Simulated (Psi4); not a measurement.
C$_{2}$H$_{5}$O (charge −1): single-point calculation

- system: C$_{2}$H$_{5}$O, charge −1, SMILES [CH2-]OC
- method: MS2h/aug-cc-pV(T+d)Z, RKS (Psi4 1.11)

The geometry comes from this level: GFN2-xTB.

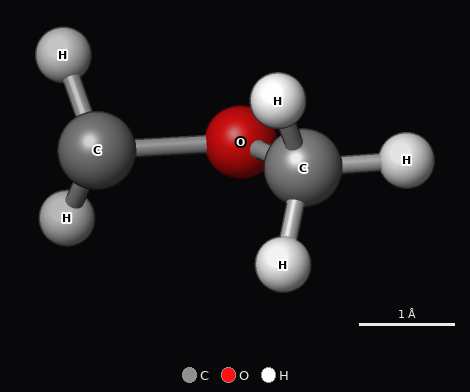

Fig. 1: The structure (ball-and-stick view, seen at a tilt). Bond lengths as drawn: C–H 1.11 to 1.14 Å and C–O 1.37 to 1.53 Å.

The input (input.in):
```
memory 1600 mb

molecule m {
  -1 1
  C     -2.00176799     1.34164886    -0.77962541
  O      0.47246933    -0.09669729    -1.24417678
  C      1.39571392    -1.00888698     0.99316446
  H     -3.32856360     0.40162349    -2.18151874
  H     -1.59970986     3.22876716    -1.72167278
  H      1.79429496     0.50484033     2.38581703
  H      3.18375388    -2.02117547     0.61860185
  H      0.08380935    -2.35010120     1.92942927
  units au
}

set {
  df_scf_guess            false
  scf_initial_accelerator none
}

result, w = energy('ms2h/aug-cc-pV(T+d)Z', return_wfn=True)
```

Command:
```bash
psi4 input.in input.out -n 1
```

Output:
```
Psi4 1.11 release

   => Loading Basis Set <=

    Name: AUG-CC-PV(T+D)Z
    Role: ORBITAL
    Keyword: BASIS

         ---------------------------------------------------------
                                   SCF
                              RKS Reference
                        1 Threads,   1525 MiB Core
         ---------------------------------------------------------

  ==> Geometry <==

    Molecular point group: c1
    Full point group: C1

    Geometry (in Bohr), charge = -1, multiplicity = 1:

       Center              X                  Y                   Z               Mass
    ------------   -----------------  -----------------  -----------------  -----------------
         C           -2.011074012524     1.292606293130    -0.417692274626    12.000000000000
         O            0.463163307476    -0.145739856870    -0.882243644626    15.994914619570
         C            1.386407897476    -1.057929546870     1.355097595374    12.000000000000
         H           -3.337869622524     0.352580923130    -1.819585604626     1.007825032230
         H           -1.609015882524     3.179724593130    -1.359739644626     1.007825032230
         H            1.784988937476     0.455797763130     2.747750165374     1.007825032230
         H            3.174447857476    -2.070218036870     0.980534985374     1.007825032230
         H            0.074503327476    -2.399143766870     2.291362405374     1.007825032230

  Running in c1 symmetry.

  Rotational constants: A =      1.43056  B =      0.33150  C =      0.29946 [cm^-1]
  Rotational constants: A =  42887.02820  B =   9938.04380  C =   8977.60792 [MHz]
  Nuclear repulsion =   75.015736753226037

  Charge       = -1
  Multiplicity = 1
  Electrons    = 26
  Nalpha       = 13
  Nbeta        = 13

  ==> Algorithm <==

  SCF Algorithm Type is DF.
  DIIS enabled.
  MOM disabled.
  Fractional occupation disabled.
  Guess Type is SAD.
  Energy threshold   = 1.00e-06
  Density threshold  = 1.00e-06
  Integral threshold = 1.00e-12

  ==> Primary Basis <==

  Basis Set: AUG-CC-PV(T+D)Z
    Blend: AUG-CC-PV(T+D)Z
    Number of shells: 87
    Number of basis functions: 253
    Number of Cartesian functions: 290
    Spherical Harmonics?: true
    Max angular momentum: 3

  ==> DFT Potential <==

   => LibXC <=

    Version 7.1.2

   => Composite Functional: MGGA_MS2H <=

   MGGA_MS2h Hybrid Meta-GGA XC Functional

    Deriv               =              1
    GGA                 =           TRUE
    Meta                =           TRUE

    Exchange Hybrid     =           TRUE
    MP2 Hybrid          =          FALSE

   => Exchange Functionals <=

    1.0000   XC_HYB_MGGA_X_MS2H

   => Exact (HF) Exchange <=

    0.0900               HF

   => Correlation Functionals <=

    1.0000   XC_GGA_C_REGTPSS

   => LibXC Density Thresholds  <==

    XC_GGA_C_REGTPSS:  1.00E-15
    XC_HYB_MGGA_X_MS2H:  1.00E-15

   => Molecular Quadrature <=

    Radial Scheme          =       TREUTLER
    Pruning Scheme         =           NONE
    Nuclear Scheme         =       TREUTLER

    Blocking Scheme        =         OCTREE
    BS radius alpha        =              1
    Pruning alpha          =              1
    Radial Points          =             75
    Spherical Points       =            302
    Total Points           =         174672
    Total Blocks           =           1342
    Max Points             =            256
    Max Functions          =            253
    Weights Tolerance      =       1.00E-15

   => Loading Basis Set <=

    Name: (AUG-CC-PV(T+D)Z AUX)
    Role: JKFIT
    Keyword: DF_BASIS_SCF

  ==> Integral Setup <==

  DFHelper Memory: AOs need 0.273 GiB; user supplied 0.273 GiB.
  SCF_SUBTYPE=INCORE selected. In-core MEM_DF algorithm will be used.
  Using in-core AOs.

  ==> MemDFJK: Density-Fitted J/K Matrices <==

    J tasked:                   Yes
    K tasked:                   Yes
    wK tasked:                   No
    Memory [MiB]:               279
    Algorithm:                 Core
    Schwarz Cutoff:           1E-12
    Mask sparsity (%):       0.3812
    Fitting Condition:        1E-10

   => Auxiliary Basis Set <=

  Basis Set: (AUG-CC-PV(T+D)Z AUX)
    Blend: AUG-CC-PVTZ-JKFIT
    Number of shells: 160
    Number of basis functions: 542
    Number of Cartesian functions: 668
    Spherical Harmonics?: true
    Max angular momentum: 4

  Cached 25.0% of DFT collocation blocks in 0.716 [GiB].

  Minimum eigenvalue in the overlap matrix is 5.7741891007E-05.
  Reciprocal condition number of the overlap matrix is 4.6382610743E-06.
    Using symmetric orthogonalization.

  ==> Pre-Iterations <==

  SCF Guess: Superposition of Atomic Densities via on-the-fly atomic UHF (no occupation information).

   -------------------------
    Irrep   Nso     Nmo
   -------------------------
     A        253     253
   -------------------------
    Total     253     253
   -------------------------

  ==> Iterations <==

                           Total Energy        Delta E     RMS |[F,P]|

   @DF-RKS iter SAD:  -153.64005957131067   -1.53640e+02   0.00000e+00
   @DF-RKS iter   1:  -154.00373099638364   -3.63671e-01   3.62511e-03 DIIS
   @DF-RKS iter   2:  -146.57221971369043    7.43151e+00   1.07286e-02 DIIS
   @DF-RKS iter   3:  -154.27919229304013   -7.70697e+00   2.69077e-03 DIIS
   @DF-RKS iter   4:  -154.44382614409679   -1.64634e-01   7.13584e-04 DIIS
   @DF-RKS iter   5:  -154.45662878363154   -1.28026e-02   4.94062e-04 DIIS
   @DF-RKS iter   6:  -154.46512364624454   -8.49486e-03   1.56132e-04 DIIS
   @DF-RKS iter   7:  -154.46589773730679   -7.74091e-04   2.33890e-05 DIIS
   @DF-RKS iter   8:  -154.46591520490850   -1.74676e-05   4.98508e-06 DIIS
   @DF-RKS iter   9:  -154.46591604684238   -8.41934e-07   1.22715e-06 DIIS
   @DF-RKS iter  10:  -154.46591611863929   -7.17969e-08   1.95636e-07 DIIS
  Energy and wave function converged.

  ==> Post-Iterations <==

   Electrons on quadrature grid:
      Ntotal   =   26.0000015989 ; deviation = 1.599e-06

    Orbital Energies [Eh]
    ---------------------

    Doubly Occupied:

       1A    -18.833718     2A     -9.959296     3A     -9.886176
       4A     -0.795126     5A     -0.474318     6A     -0.375097
       7A     -0.240964     8A     -0.235585     9A     -0.198248
      10A     -0.138528    11A     -0.105732    12A     -0.023590
      13A      0.052353

    Virtual:

      14A      0.106203    15A      0.123181    16A      0.123964
      17A      0.125459    18A      0.145976    19A      0.173089
      20A      0.180738    21A      0.200348    22A      0.204578
      23A      0.222157    24A      0.227475    25A      0.231978
      26A      0.251444    27A      0.254537    28A      0.286325
      29A      0.296547    30A      0.304981    31A      0.309635
      32A      0.322611    33A      0.345407    34A      0.352449
      35A      0.385526    36A      0.385714    37A      0.402661
      38A      0.416397    39A      0.420623    40A      0.428323
      41A      0.437166    42A      0.441404    43A      0.448143
      44A      0.452482    45A      0.460244    46A      0.464592
      47A      0.482485    48A      0.492686    49A      0.494813
      50A      0.499885    51A      0.511267    52A      0.519970
      53A      0.523606    54A      0.536206    55A      0.549028
      56A      0.560842    57A      0.572762    58A      0.598876
      59A      0.609586    60A      0.618435    61A      0.629013
      62A      0.664920    63A      0.724168    64A      0.764437
      65A      0.765322    66A      0.788025    67A      0.812613
      68A      0.819435    69A      0.820462    70A      0.837831
      71A      0.839118    72A      0.851575    73A      0.895666
      74A      0.914588    75A      0.924043    76A      0.939842
      77A      0.949507    78A      0.958523    79A      0.976862
      80A      0.983059    81A      1.019940    82A      1.024612
      83A      1.038960    84A      1.051300    85A      1.062635
      86A      1.067319    87A      1.097470    88A      1.116062
      89A      1.117235    90A      1.126759    91A      1.129461
      92A      1.146473    93A      1.161202    94A      1.185901
      95A      1.200670    96A      1.206334    97A      1.231098
      98A      1.231210    99A      1.248741   100A      1.259629
     101A      1.273707   102A      1.283925   103A      1.310617
     104A      1.323575   105A      1.332814   106A      1.371293
     107A      1.387533   108A      1.424329   109A      1.468760
     110A      1.483956   111A      1.548340   112A      1.554486
     113A      1.556323   114A      1.558075   115A      1.578619
     116A      1.599839   117A      1.611141   118A      1.630207
     119A      1.635864   120A      1.661520   121A      1.669526
     122A      1.698093   123A      1.704329   124A      1.727024
     125A      1.732353   126A      1.740069   127A      1.753320
     128A      1.842562   129A      1.845481   130A      1.847026
     131A      1.875631   132A      1.934581   133A      1.959815
     134A      1.978628   135A      2.016000   136A      2.030386
     137A      2.057336   138A      2.094915   139A      2.106997
     140A      2.134651   141A      2.145623   142A      2.181508
     143A      2.197073   144A      2.242820   145A      2.309599
     146A      2.386433   147A      2.446867   148A      2.514608
     149A      2.553161   150A      2.582730   151A      2.646871
     152A      2.654533   153A      2.712170   154A      2.785129
     155A      2.791870   156A      2.904257   157A      2.938746
     158A      2.970922   159A      3.020742   160A      3.038871
     161A      3.106943   162A      3.141117   163A      3.144359
     164A      3.281799   165A      3.307306   166A      3.350314
     167A      3.455185   168A      3.506972   169A      3.508786
     170A      3.555947   171A      3.572870   172A      3.594489
     173A      3.610386   174A      3.616298   175A      3.647466
     176A      3.688708   177A      3.746488   178A      3.757386
     179A      3.806191   180A      3.822213   181A      3.836714
     182A      3.874717   183A      3.896996   184A      3.903669
     185A      3.912171   186A      3.984849   187A      3.990524
     188A      4.013414   189A      4.048077   190A      4.058451
     191A      4.068243   192A      4.125564   193A      4.134731
     194A      4.147028   195A      4.228172   196A      4.231861
     197A      4.301296   198A      4.349139   199A      4.372226
     200A      4.437023   201A      4.524387   202A      4.553417
     203A      4.555911   204A      4.607930   205A      4.635499
     206A      4.653987   207A      4.701583   208A      4.709139
     209A      4.779024   210A      4.822880   211A      4.906825
     212A      4.912708   213A      4.963104   214A      4.968387
     215A      4.987405   216A      5.109625   217A      5.120814
     218A      5.160302   219A      5.203460   220A      5.277808
     221A      5.298396   222A      5.323484   223A      5.416055
     224A      5.436522   225A      5.484538   226A      5.541917
     227A      5.557096   228A      5.632753   229A      5.712988
     230A      5.770100   231A      5.861219   232A      5.930848
     233A      6.004082   234A      6.054600   235A      6.352173
     236A      6.596161   237A      6.608269   238A      6.693907
     239A      6.891325   240A      6.908228   241A      7.109115
     242A      7.146182   243A      7.214291   244A      7.252906
     245A      7.291498   246A      7.394466   247A      7.526226
     248A      7.791160   249A      7.921001   250A      8.176819
     251A     13.990155   252A     14.511241   253A     16.893568

    Final Occupation by Irrep:
              A
    DOCC [    13 ]
    NA   [    13 ]
    NB   [    13 ]

  @DF-RKS Final Energy:  -154.46591611863929

   => Energetics <=

    Nuclear Repulsion Energy =             75.0157367532260366
    One-Electron Energy =                -363.2469029932789795
    Two-Electron Energy =                 153.4101491519239175
    DFT Exchange-Correlation Energy =     -19.6448990305102384
    Empirical Dispersion Energy =           0.0000000000000000
    VV10 Nonlocal Energy =                  0.0000000000000000
    Total Energy =                       -154.4659161186392851

Computation Completed

Properties will be evaluated at   0.000000,   0.000000,   0.000000 [a0]

Properties computed using the SCF density matrix

 Multipole Moments:

 ------------------------------------------------------------------------------------
     Multipole            Electronic (a.u.)      Nuclear  (a.u.)        Total (a.u.)
 ------------------------------------------------------------------------------------

 L = 1.  Multiply by 2.5417464519 to convert [e a0] to [Debye]
 Dipole X            :          1.3150755            0.0443644            1.3594399
 Dipole Y            :         -0.5652830           -0.2391169           -0.8043999
 Dipole Z            :         -1.5254045            1.4068051           -0.1185994
 Magnitude           :                                                    1.5840460

 ------------------------------------------------------------------------------------

	total time  =         83 seconds =       1.38 minutes

    Psi4 run time: 0:01:23.42
```

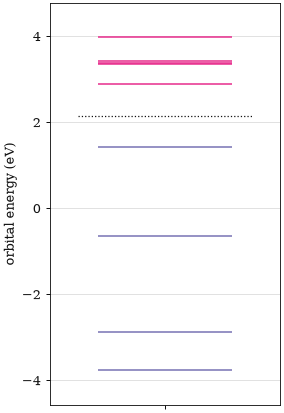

Fig. 2: Orbital energies near the frontier; the dotted line parts filled from empty levels, and levels within 0.02 eV of each other stand side by side. Highest filled 1.42 eV, lowest empty 2.89 eV, 1.47 eV apart.

Key numbers:

| quantity | value |
| --- | --- |
| outcome | converged |
| total energy | −154.465916 hartree |
| basis functions | 253 |
| HOMO | 1.42 eV |
| LUMO | 2.89 eV |
| hardware | 1 thread of Intel Xeon @ 2.50GHz (Skylake/Cascade Lake), 16 GiB of memory available, shared host |
| wall time | 85 s |
| peak memory | 1.2 GiB |

Remarks:

Settings noted for this run: df_scf_guess set to false; scf_initial_accelerator set to none. Also noted for this run: unbound anion.
